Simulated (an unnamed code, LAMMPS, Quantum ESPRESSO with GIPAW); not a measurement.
# Ge8Ca8O24: predicting 43Ca and 73Ge parameters site by site

The model is a germanate glass of 40 atoms, Ge8Ca8O24, relaxed by DFT.

```
Ge Ca O
1.0
     8.30040   -0.53120    0.02616
    -0.53120    8.57193    0.50104
     0.02616    0.50104    8.31823
Ge Ca O
8 8 24
Direct
  0.07244 0.26918 0.01681
  0.69756 0.37979 0.11501
  0.85585 0.91098 0.13205
  0.19466 0.57979 0.75346
  0.53973 0.02468 0.01524
  0.91666 0.28158 0.65313
  0.85957 0.91937 0.51146
  0.22376 0.36950 0.38272
  0.24298 0.99743 0.28132
  0.89128 0.57726 0.41392
  0.36658 0.62869 0.05963
  0.85892 0.65230 0.86086
  0.49789 0.74352 0.44060
  0.24943 0.99359 0.68565
  0.59078 0.18047 0.45568
  0.48280 0.37076 0.75910
  0.01246 0.33608 0.44918
  0.72037 0.94146 0.96766
  0.72657 0.35237 0.64703
  0.90500 0.38442 0.03940
  0.41389 0.96097 0.48485
  0.06468 0.90589 0.48610
  0.42086 0.87274 0.13899
  0.81073 0.08399 0.59863
  0.75893 0.73512 0.59661
  0.59441 0.17980 0.14443
  0.02778 0.05746 0.10552
  0.75271 0.93347 0.31769
  0.03629 0.19666 0.81152
  0.00277 0.51552 0.67934
  0.34081 0.26996 0.52620
  0.28436 0.57028 0.31780
  0.38305 0.59674 0.65993
  0.23129 0.42731 0.92184
  0.68032 0.43271 0.30795
  0.21453 0.26986 0.20095
  0.16760 0.74536 0.85175
  0.44121 0.10537 0.84912
  0.90905 0.72198 0.14201
  0.61079 0.50716 0.96726
```

Atoms are numbered through the whole cell, in this order.

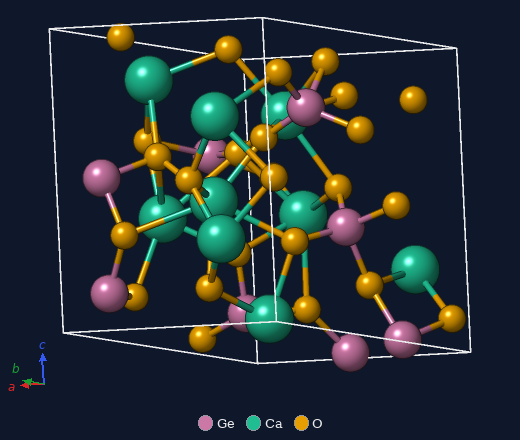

The relaxed model (germanium pink, calcium teal, oxygen orange). Bonds to atoms that aren't drawn are left out. Some periodic images of atoms are drawn too.

| atom | surroundings | further | mean bond (Å) | bridge angle (°) |
| --- | --- | --- | --- | --- |
| Ge1 | Ge[5] | next 5 Ge | 1.884 | 133 |
| Ge2 | Ge[4] | next 2 Ge | 1.785 | 141 |
| Ge3 | Ge[4] | next 3 Ge | 1.778 | 124 |
| Ge4 | Ge[4] | next 2 Ge | 1.778 | 125 |
| Ge5 | Ge[4] | next 2 Ge | 1.781 | 125 |
| Ge6 | Ge[5] | next 4 Ge | 1.885 | 130 |
| Ge7 | Ge[4] | next 2 Ge | 1.776 | 130 |
| Ge8 | Ge[4] | next 2 Ge | 1.789 | 133 |
| Ca9 | Ca[5] | - | 2.322 | - |
| Ca10 | Ca[6] | - | 2.473 | - |
| Ca11 | Ca[5] | - | 2.404 | - |
| Ca12 | Ca[6] | - | 2.497 | - |
| Ca13 | Ca[6] | - | 2.461 | - |
| Ca14 | Ca[6] | - | 2.475 | - |
| Ca15 | Ca[7] | - | 2.495 | - |
| Ca16 | Ca[6] | - | 2.384 | - |

Q: Estimate the NMR parameters of these atoms (PBE; GIPAW shieldings, PAW field gradients).

σ_iso holds no macroscopic shape term. C_Q is for 43Ca and 73Ge.

| atom | σ_iso (ppm) | span (ppm) | C_Q (MHz) | η_Q |
| --- | --- | --- | --- | --- |
| Ge1 | 1481 | 193 | -22.4 | 0.48 |
| Ge2 | 1312 | 287 | 39.9 | 0.77 |
| Ge3 | 1312 | 258 | 32.2 | 0.22 |
| Ge4 | 1275 | 335 | -50.5 | 0.57 |
| Ge5 | 1296 | 297 | 38.0 | 0.80 |
| Ge6 | 1444 | 503 | 50.2 | 0.62 |
| Ge7 | 1275 | 226 | -41.8 | 0.12 |
| Ge8 | 1307 | 316 | 36.5 | 0.72 |
| Ca9 | 1009 | 118 | -5.43 | 0.81 |
| Ca10 | 1075 | 66 | 3.23 | 0.83 |
| Ca11 | 1043 | 107 | 4.43 | 0.50 |
| Ca12 | 1080 | 100 | -3.82 | 0.52 |
| Ca13 | 1049 | 125 | 2.70 | 0.09 |
| Ca14 | 1058 | 68 | -3.70 | 0.54 |
| Ca15 | 1030 | 151 | 4.97 | 0.77 |
| Ca16 | 1038 | 91 | 3.37 | 0.50 |

The 43Ca shift (read from the shieldings) falls as the mean bond lengthens (correlation -0.72 over 8 atoms). Higher coordination shields Ge: the mean shift (read from the shieldings) drops by 166 ppm for each further neighbour. Over the 5 sites of class Ca[6], σ_iso rises with the mean bond length, by 3.4 ppm for each 0.01 Å (correlation +0.84; few points, so a rough guide). A cell this small, quenched at 100 K/ps, samples local units but gives no reliable shares of them. Strain and the lack of motion tend to raise the couplings of tetrahedral and modifier sites above measured ones. The response used a single k-point, (¼, ¼, ¼). In tests on three oxide cells of about 25 atoms that left errors of 1 to 3.5 ppm on Si and Al, under 1 ppm on B, Li and H and 5 to 12 ppm on O (r.m.s., against a shifted 2×2×2 mesh); other nuclei were not tested. Spans missed by up to 10 ppm on Si and Al and by tens of ppm on O, so none are given for anions.

Source: calculation with the unnamed code and Quantum ESPRESSO with GIPAW.

Wall times in the study that this comes from, which may hold more runs than are used here (PBE, CaGeO3, 40 atoms), on shared hosts:

| program | run | k-mesh | cutoff | hardware | wall time |
| --- | --- | --- | --- | --- | --- |
| unnamed code | SCF and fields at the nuclei | 2×2×2 | 420 eV | 4 threads of Arm Neoverse V2 | 31 s |

Each time is that of one step. Some steps read the files of earlier runs, which need not all be listed here.

[Logs are printed without paths, hosts, clocks, repeated set-up lines and the standing remarks that a program may print on its own settings, such as how far it seeks lower states.]

[Hosts, paths, dates, database ids (printed as entryN), source tags and the programs' standing remarks are cut or masked in the printed files.]

[Where a shifted k mesh is named, it is that of the shielding runs; field gradients and relaxations by the unnamed code can have run on the unshifted mesh.]

[This study's Quantum ESPRESSO runs used a patched development version (8.0dev).]
